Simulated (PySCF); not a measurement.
## Run report: C5H9FO3, NMR shielding calculation

C5H9FO3, computed with GIAO PBE0/pcseg-1 NMR shielding, non-relativistic, gas phase (PySCF 2.14.0).

The geometry comes from this level: GFN2-xTB. Figures and captions count atoms from 1; the log counts them from 0 in places.

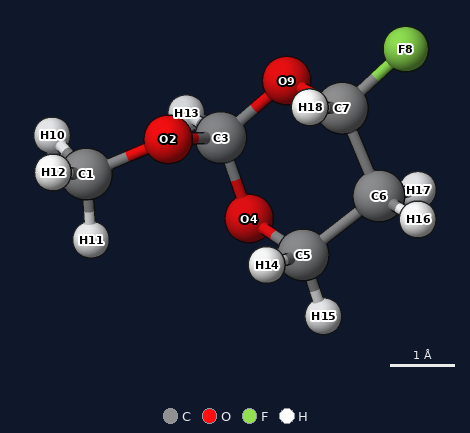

Figure 1. The structure as given in the input (ball-and-stick view, seen at a tilt; atoms are numbered from 1 in the order of the input). Bond lengths as drawn: C–C 1.53 Å, C–F 1.36 Å, C–H 1.09 to 1.10 Å and C–O 1.38 to 1.42 Å.

## Results in brief

| quantity | value |
| --- | --- |
| outcome | converged |
| total energy | −520.775401 hartree |
| HOMO | −7.94 eV |
| LUMO | 1.38 eV |
| dipole moment | 3.25 D |
| isotropic shielding, C | 79.9 to 160.6 ppm |
| isotropic shielding, O | 206.7 to 271.0 ppm |
| isotropic shielding, F | 339.0 ppm |
| isotropic shielding, H | 25.8 to 30.3 ppm |
| hardware | 1 CPU thread, shared host |
| wall time | 23 s |
| peak memory | 0.77 GiB |

## Notes

Settings chosen away from the usual ones: PBE0/pcseg-1.

## Input file
```
{"job": {"kind": "nmr", "xc": "PBE0", "basis": "pcseg-1", "pop": true}, "charge": 0, "multiplicity": 1}
C      2.568649     0.506067     0.051681
O      1.308274     0.268414     0.647218
C      0.638251    -0.836313     0.121428
O      0.151003    -0.586833    -1.155544
C     -0.852984     0.420647    -1.165514
C     -1.994339     0.032767    -0.226928
C     -1.371313    -0.265060     1.134298
F     -2.295918    -0.808597     1.970582
O     -0.347665    -1.221641     1.012782
H      3.237806    -0.344126     0.216557
H      2.467889     0.681344    -1.023152
H      2.966562     1.392171     0.539991
H      1.313381    -1.701548     0.020510
H     -0.417036     1.377932    -0.850248
H     -1.184248     0.490723    -2.201978
H     -2.728680     0.831909    -0.143486
H     -2.478239    -0.877960    -0.584259
H     -0.990152     0.646421     1.624406
```

The first line tells a small driver script what to run in PySCF; the rest is the geometry in Å.

Command:
```bash
OMP_NUM_THREADS=1 python <driver script> task.json out
```

## Log
```
coarse grid: 15360 points
cycle   1  E = -520.5344888336  dE =  1.494e+00  |g| = 8.955e-01  |ddm| = 4.124e+00
cycle   2  E = -520.4186403705  dE =  1.158e-01  |g| = 1.222e+00  |ddm| = 1.478e+00
cycle   3  E = -520.6807756379  dE = -2.621e-01  |g| = 7.042e-02  |ddm| = 8.872e-01
cycle   4  E = -520.6815378417  dE = -7.622e-04  |g| = 3.396e-02  |ddm| = 7.395e-02
cycle   5  E = -520.6817886770  dE = -2.508e-04  |g| = 6.308e-03  |ddm| = 3.299e-02
cycle   6  E = -520.6817948988  dE = -6.222e-06  |g| = 2.541e-03  |ddm| = 6.068e-03
final grid: 149616 points
cycle   7  E = -520.7753637692  dE = -3.617e-05  |g| = 1.384e-02  |ddm| = 3.412e-02
cycle   8  E = -520.7753302655  dE =  3.350e-05  |g| = 1.957e-02  |ddm| = 2.253e-02
cycle   9  E = -520.7754005596  dE = -7.029e-05  |g| = 8.831e-04  |ddm| = 1.326e-02
cycle  10  E = -520.7754007277  dE = -1.681e-07  |g| = 2.207e-04  |ddm| = 9.996e-04
cycle  11  E = -520.7754007354  dE = -7.713e-09  |g| = 9.468e-05  |ddm| = 2.209e-04
cycle  12  E = -520.7754007369  dE = -1.549e-09  |g| = 2.663e-05  |ddm| = 9.331e-05
cycle  13  E = -520.7754007371  dE = -1.332e-10  |g| = 4.642e-06  |ddm| = 2.525e-05
```

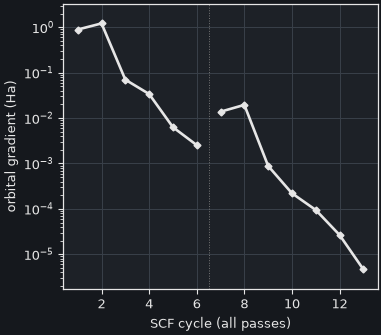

Figure 2. Convergence of the self-consistent field: orbital gradient against the SCF cycle. The dotted line marks the change from a coarse to the final integration grid. The first 6 cycles use a coarse grid, the final grid takes over at cycle 7, and the field converges after 13 cycles in all.

```
converged SCF energy = -520.7754007371

GIAO shielding tensors (ppm)
atom      isotropic    diamagn.    paramagn.     s11        s22        s33       span
  0 C      140.371     242.847    -102.476    109.332    118.389    193.392     84.059
  1 O      270.997     402.283    -131.286    213.204    280.296    319.491    106.287
  2 C       79.909     241.112    -161.203     61.469     80.651     97.605     36.136
  3 O      263.025     400.008    -136.984    218.537    258.450    312.087     93.550
  4 C      136.324     245.320    -108.996    103.615    126.756    178.600     74.985
  5 C      160.637     250.873     -90.236    153.875    159.872    168.164     14.289
  6 C       86.127     240.791    -154.664     64.302     80.045    114.035     49.732
  7 F      338.999     469.210    -130.211    261.688    370.247    385.064    123.376
  8 O      206.711     400.255    -193.545    159.388    187.649    273.096    113.708
  9 H       28.526      27.961       0.565     24.386     26.041     35.150     10.764
 10 H       28.243      29.334      -1.091     23.444     26.831     34.454     11.010
 11 H       28.008      28.211      -0.203     24.003     25.590     34.432     10.429
 12 H       26.411      29.724      -3.313     23.618     24.752     30.863      7.246
 13 H       27.588      31.126      -3.538     23.320     27.305     32.140      8.820
 14 H       27.959      29.376      -1.418     23.116     26.804     33.956     10.840
 15 H       30.254      29.373       0.880     26.880     27.729     36.151      9.270
 16 H       29.740      29.441       0.299     26.531     28.055     34.635      8.104
 17 H       25.783      29.871      -4.087     21.850     27.236     28.264      6.414
```

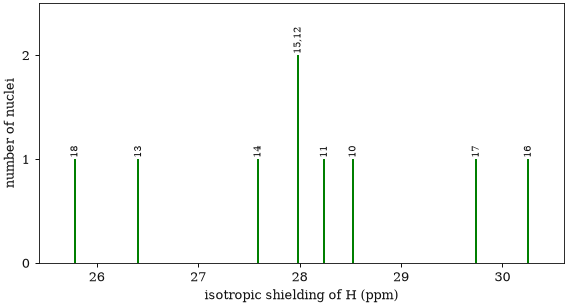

Figure 3. Isotropic shieldings of the hydrogen nuclei in this fixed geometry, labelled by atom number; shielding grows to the right, so chemical shift grows to the left. The least shielded is H18 (25.8 ppm), the most shielded H16 (30.3 ppm).

Hardware used: one thread of Arm Neoverse V2. The machine was shared with other jobs.
